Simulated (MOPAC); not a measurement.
# C6H7N (2-methylpyridine): PM6

Aim: the vertical ionisation energy of C6H7N (2-methylpyridine) at PM6, from 2 runs. 

The results are computed with MOPAC 23.2.5.

12 further runs of the same task are left out: 12 set aside as unsound or not needed.

## 1. Starting point

The species is C6H7N (14 atoms), meant as a singlet with charge 0. As SMILES, `Cc1ccccn1`. Geometry: optimised at PM6.

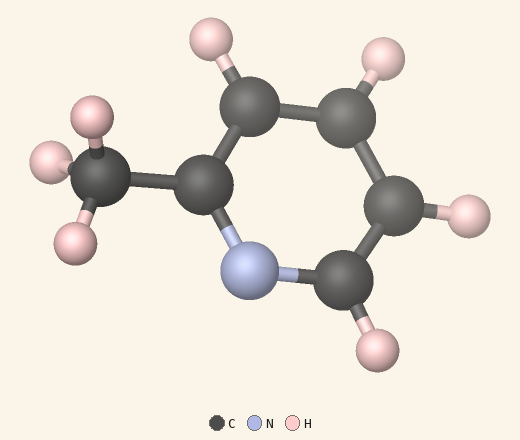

The structure, seen from a chosen angle (carbon dark grey, nitrogen light blue, hydrogen pink).

## 2. The harmonic vibrations at PM6

Contents of job.mop:

```
PM6 THERMO(200,600,200) FORCE AUX(PRECISION=6) THREADS=1
C6H7N

C      1.530388 +1     0.589474 +1     1.507337 +1
C      0.504548 +1     0.268415 +1     0.471158 +1
C     -0.043396 +1    -1.029168 +1     0.368502 +1
C     -0.998466 +1    -1.280449 +1    -0.615535 +1
C     -1.392205 +1    -0.249482 +1    -1.475937 +1
C     -0.805194 +1     1.014351 +1    -1.315603 +1
N      0.127012 +1     1.279138 +1    -0.362691 +1
H      1.140610 +1     0.423005 +1     2.521105 +1
H      2.429360 +1    -0.030558 +1     1.385591 +1
H      1.853110 +1     1.643054 +1     1.452717 +1
H      0.277605 +1    -1.814000 +1     1.047116 +1
H     -1.435984 +1    -2.273738 +1    -0.714683 +1
H     -2.134071 +1    -0.421200 +1    -2.249806 +1
H     -1.077407 +1     1.856429 +1    -1.962552 +1
```

Started as:

```sh
mopac job.mop
```

job.out:

```text
MOPAC v23.2.5
PM6 CALCULATION RESULTS
[...]
           Empirical Formula: C6 H7 N  =    14 atoms
      MOLECULAR POINT GROUP   :   Cs
[...]
 DIPOLE           X         Y         Z       TOTAL
 POINT-CHG.    -0.008     1.129    -0.001     1.129
 HYBRID         0.397     0.776     0.000     0.871
 SUM            0.388     1.905    -0.000     1.945
          GRADIENT NORM =   0.13142
[...]
          ZERO POINT ENERGY      67.327 KCAL/MOL
[...]
 FREQUENCY            64.74         C  1 -- H  9         +33.6% (818.7%)      0.0%
[...]
 FREQUENCY           180.74         C  1 -- C  2         +22.9% (251.1%)      0.0%
[...]
 FREQUENCY          2747.75         C  4 -- H 12         +86.0% ( 93.8%)    100.0%
[...]
 FREQUENCY          2764.17         C  3 -- H 11         +55.1% ( 75.0%)    100.0%
[...]
 FREQUENCY          2769.97         C  5 -- H 13         +47.0% ( 69.2%)    100.0%
[...]
 FREQUENCY          2784.68         C  1 -- H  9         +32.8% ( 55.2%)     95.6%
[...]
   TEMP. (K)   PARTITION FUNCTION   H.O.F.    ENTHALPY  HEAT CAPACITY ENTROPY
                                   KCAL/MOL   CAL/MOLE    CAL/K/MOL  CAL/K/MOL
 298.00  VIB.     0.1459D+02                  2139.9058    17.1033    12.5079
         ROT.     0.1692D+06                   888.2803     2.9808    26.9049
         INT.     0.2470D+07                  3028.1861    20.0841    39.4128
         TRA.     0.8689D+27                  1480.4672     4.9680    39.5035
         TOT.                       23.163    4508.6533    25.0521    78.9163
 200.00  VIB.     0.4802D+01                   838.8101     9.6591     7.3121
         ROT.     0.9305D+05                   596.1613     2.9808    25.7162
[...]
           FORCE CONSTANT IN CARTESIAN COORDINATES (Millidynes/A)
    ATOM   CHEMICAL       X               Y               Z
   NUMBER   SYMBOL  FORCE CONSTANT  FORCE CONSTANT  FORCE CONSTANT
      1       C        7.569993        6.431418        6.071854
      2       C       10.910214        9.782986        2.790550
      3       C       10.354969        9.439130        2.161364
      4       C       10.277883        9.803092        2.282894
      5       C        9.724663       10.077288        2.153892
      6       C        9.739404        9.613053        2.380558
      7       N        9.453908        7.757653        1.209388
      8       H        1.199646        1.266887        2.837263
      9       H        1.200259        1.267907        2.835629
     10       H        1.293694        3.558147        0.521250
[...]
 * JOB ENDED NORMALLY *
[...]
```

Wall time 0.38 s (1 thread of Arm Neoverse N1, shared host).

## 3. The doublet cation: the energy at PM6

Contents of run.mop:

```
DISP UHF DOUBLET CHARGE=1 1SCF PM6 AUX(PRECISION=9) THREADS=1
job C6H7N

C      1.530388 1     0.589474 1     1.507337 1
C      0.504548 1     0.268415 1     0.471158 1
C     -0.043396 1    -1.029168 1     0.368502 1
C     -0.998466 1    -1.280449 1    -0.615535 1
C     -1.392205 1    -0.249482 1    -1.475937 1
C     -0.805194 1     1.014351 1    -1.315603 1
N      0.127012 1     1.279138 1    -0.362691 1
H      1.140610 1     0.423005 1     2.521105 1
H      2.429360 1    -0.030558 1     1.385591 1
H      1.853110 1     1.643054 1     1.452717 1
H      0.277605 1    -1.814000 1     1.047116 1
H     -1.435984 1    -2.273738 1    -0.714683 1
H     -2.134071 1    -0.421200 1    -2.249806 1
H     -1.077407 1     1.856429 1    -1.962552 1
```

Started as:

```sh
mopac run.mop
```

run.out:

```text
MOPAC v23.2.5
PM6 CALCULATION RESULTS
[...]
           Empirical Formula: C6 H7 N  =    14 atoms
      MOLECULAR POINT GROUP   :   Cs
[...]
     SCF FIELD WAS ACHIEVED
[...]
                              SUM =        238.08191 KCAL/MOL = FINAL HEAT OF FORMATION
          TOTAL ENERGY            =       -999.74401 EV
          ELECTRONIC ENERGY       =      -4351.00552 EV
          CORE-CORE REPULSION     =       3351.26151 EV
          COSMO AREA              =        135.19 SQUARE ANGSTROMS
          COSMO VOLUME            =        125.07 CUBIC ANGSTROMS
          IONIZATION POTENTIAL    =         15.796822 EV
          ALPHA SOMO LUMO (EV)    =        -15.815 -6.550
          BETA  SOMO LUMO (EV)    =        -15.797 -8.917
          NO. OF ALPHA ELECTRONS  =         18
          NO. OF BETA  ELECTRONS  =         17
          MOLECULAR WEIGHT        =         93.1280         POINT GROUP:  Cs
[...]
                             CARTESIAN COORDINATES
   1    C        1.530388000     0.589474000     1.507337000
   2    C        0.504548000     0.268415000     0.471158000
   3    C       -0.043396000    -1.029168000     0.368502000
   4    C       -0.998466000    -1.280449000    -0.615535000
   5    C       -1.392205000    -0.249482000    -1.475937000
   6    C       -0.805194000     1.014351000    -1.315603000
   7    N        0.127012000     1.279138000    -0.362691000
   8    H        1.140610000     0.423005000     2.521105000
   9    H        2.429360000    -0.030558000     1.385591000
  10    H        1.853110000     1.643054000     1.452717000
  11    H        0.277605000    -1.814000000     1.047116000
  12    H       -1.435984000    -2.273738000    -0.714683000
  13    H       -2.134071000    -0.421200000    -2.249806000
[...]
              NET ATOMIC CHARGES AND DIPOLE CONTRIBUTIONS
  ATOM NO.   TYPE          CHARGE      No. of ELECS.   s-Pop       p-Pop
    1          C          -0.540818        4.5408     1.09575     3.44506
    2          C           0.439877        3.5601     1.13066     2.42946
    3          C          -0.145838        4.1458     1.14833     2.99750
    4          C          -0.106475        4.1065     1.11753     2.98894
    5          C          -0.077402        4.0774     1.14622     2.93118
    6          C           0.193149        3.8069     1.15006     2.65679
    7          N          -0.333820        5.3338     1.72426     3.60956
    8          H           0.230517        0.7695     0.76948
    9          H           0.230556        0.7694     0.76944
   10          H           0.237849        0.7622     0.76215
   11          H           0.220596        0.7794     0.77940
   12          H           0.214395        0.7856     0.78561
[...]
 DIPOLE           X         Y         Z       TOTAL
 POINT-CHG.    -0.681    -1.497    -0.176     1.654
 HYBRID        -0.361    -0.777    -0.099     0.863
 SUM           -1.042    -2.274    -0.274     2.517
[...]
                    (S**2)  =    0.825640
[...]
 * JOB ENDED NORMALLY *
[...]
```

Wall time 0.06 s (1 thread of Arm Neoverse N1, shared host).

## 4. Outcome

Level: PM6.

| quantity | value |
| --- | --- |
| run 2, PM6: heat of formation | 23.2 kcal/mol |
| run 2, PM6: lowest harmonic wavenumber | 65 cm⁻¹ |
| run 2, PM6: highest harmonic wavenumber | 2785 cm⁻¹ |
| run 2, PM6: zero-point energy | 281.7 kJ/mol |
| doublet cation: total energy | -36.73991 Eh |
| doublet cation: HOMO energy (over α and β) | -15.80 eV |
| doublet cation: LUMO energy (over α and β) | -8.92 eV |
| doublet cation: heat of formation | 238.1 kcal/mol |
| doublet cation: ⟨S²⟩ | 0.826 |
| vertical ionisation energy (to the doublet cation) | 9.320 eV |

**Reading.** The vertical ionisation energy comes to 9.32 eV (215 kcal/mol). All 36 modes (run 2, PM6) are real, so the shape is a minimum at this level.
